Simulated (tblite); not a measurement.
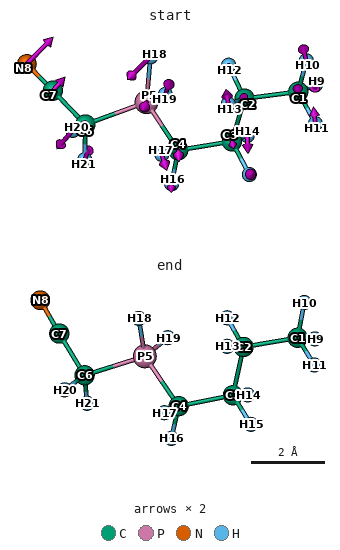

The structure of C₆H₁₃NP (charge +1) before (top) and after (bottom) a relaxation, at one scale. The purple arrows give the displacements, 2 times their true length.

The picture is a ball-and-stick view, seen at a tilt.

Computed with GFN2-xTB geometry optimisation, gas phase in tblite 0.8.0. 

**What changed between the two?**

H18 moves most after the best rigid fit: 0.70 Å. Largest moves by element: H 0.70 Å, N 0.54 Å, P 0.34 Å, C 0.27 Å. Among the contacts that change: P5–H18 1.412 → 1.374 Å, P5–H19 1.412 → 1.375 Å, C7–N8 1.162 → 1.139 Å, C2–H13 1.116 → 1.093 Å. Among the angles between lasting bonds that change: C4–P5–C6 102.3° → 111.4°, C6–P5–H18 112.7° → 106.8°, C6–P5–H19 112.2° → 107.5°. Over 122 geometry steps the energy falls by 0.226 eV.

The GFN2-xTB geometry optimisation behind this (21 atoms in its input) needed 0.97 s of wall time on one thread of Arm Neoverse V1, with a peak memory of 0.18 GiB. The host was shared with other jobs.
